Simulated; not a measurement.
# Run report: ZnBHOF2, single-point calculation

ZnBHOF2, multiplicity 2, SMILES [OH][Zn][B](F)F, set up with UKS rPW86-PBE/def2-TZVPP.

The geometry comes from this level: PBE0-D4/def2-TZVP.

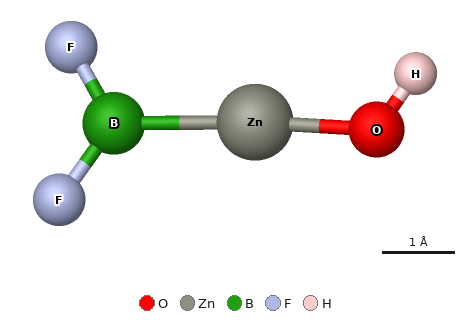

Fig. 1: The structure (ball-and-stick view, seen at a tilt). Sticks mark near contacts.

Input:
```yaml
crystal:
  periodic: [false, false, false]
  atoms:
    - {symbol: O, position_ang: [-1.456399, 0.869198, 1.650032]}
    - {symbol: Zn, position_ang: [-0.352639, 0.256367, 0.400986]}
    - {symbol: B, position_ang: [0.953366, -0.319398, -1.070685]}
    - {symbol: F, position_ang: [1.155335, -1.591092, -1.370658]}
    - {symbol: F, position_ang: [1.648743, 0.550326, -1.781864]}
    - {symbol: H, position_ang: [-1.948396, 0.234589, 2.172189]}
basis:
  gaussian: {orbitals: def2-TZVPP}
magnetization: {spin_polarized: true, initial_magnetization: 1}
hamiltonian: {xc: {name: rPW86-PBE}}
accuracy: high
output: {forces: true}
```

Hardware: 4 threads of Arm Neoverse V1, 23 GiB of memory available, shared host.

Command:
```bash
dft run in.yaml --threads 4 --pin off --events-out ev --progress --plain --max-ram 10444MiB
```

What the program printed:
```
Error: a molecule whose nuclei and cores have a total charge of 62 cannot have a net charge of 0 together with 1 unpaired electrons
```

Outcome:

- outcome: refused by the program

Diagnosis:

This input holds a deliberate fault: the charge and multiplicity don't fit the number of electrons. The program refused the input: “a molecule whose nuclei and cores have a total charge of 62 cannot have a net charge of 0 together with 1 unpaired electrons”

The run behind this (6 atoms in its input) lasted 0.05 s of wall time on 4 threads of Arm Neoverse V1. The machine was shared, and the program was a development build.
